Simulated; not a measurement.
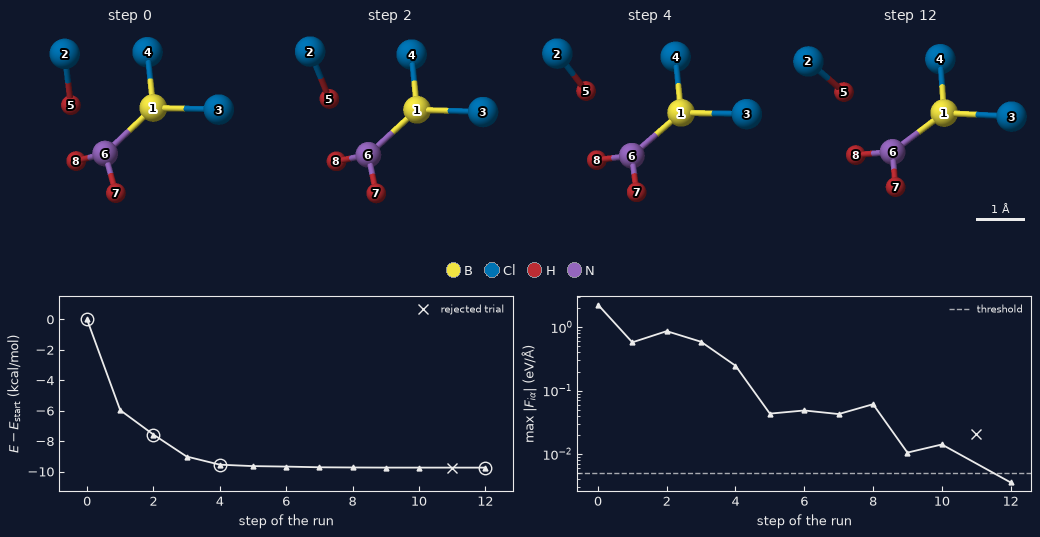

Frames of a relaxation of BNH$_{3}$Cl$_{3}$ (started from a transition state, displaced along its imaginary mode), marked on the history of the run. Style: ball-and-stick. Shown at a tilt.

The calculation used an electronic-structure code, RKS PBE0-D4/def2-TZVP. Settings: force threshold 0.005 eV/Å; at most 200 steps.

**What happens along the run?**

Over 11 accepted moves (12 points after the start) the energy falls by 9.73 kcal/mol. The largest force component goes from 2.3 to 0.0036 eV/Å. The line search rejected the trial step at point 11 of the run, counted from 0. The largest move after the best rigid fit is that of Cl2, 0.89 Å. By element the largest moves are Cl 0.89 Å, H 0.39 Å, B 0.33 Å, N 0.18 Å. Among the contacts that change: B1–Cl2 2.850 → 3.921 Å, B1–N6 1.416 → 1.397 Å, Cl2–H5 1.273 → 1.293 Å, B1–Cl3 1.747 → 1.754 Å. Among the angles between lasting bonds that change: B1–N6–H7 117.4° → 121.4°. From step 0 to 2: Cl2 moves most (0.39 Å), energy −7.56 kcal/mol. From step 2 to 4: Cl2 moves most (0.31 Å), energy −1.98 kcal/mol. From step 4 to 12: Cl2 moves most (0.23 Å), energy −0.19 kcal/mol.

```
step  E − E(0), kcal/mol  largest force component, eV/Å      note
   0                0.00                         2.2683          
   1               -5.96                         0.5771          
   2               -7.56                         0.8667          
   3               -9.00                         0.5887          
   4               -9.54                         0.2470          
   5               -9.63                         0.0434          
   6               -9.67                         0.0486          
   7               -9.71                         0.0427          
   8               -9.73                         0.0610          
   9               -9.73                         0.0105          
  10               -9.73                         0.0141          
  11               -9.73                         0.0203  rejected
  12               -9.73                         0.0036
```

The PBE0-D4/def2-TZVP run behind this (8 atoms in its input) took 43 s of wall time on 4 threads of Arm Neoverse V1. Command: `dft run in.yaml --threads 4 --pin off --events-out ev --progress --plain --max-ram 9574MiB`. The host was shared, so the time is rough. The program was a development build.
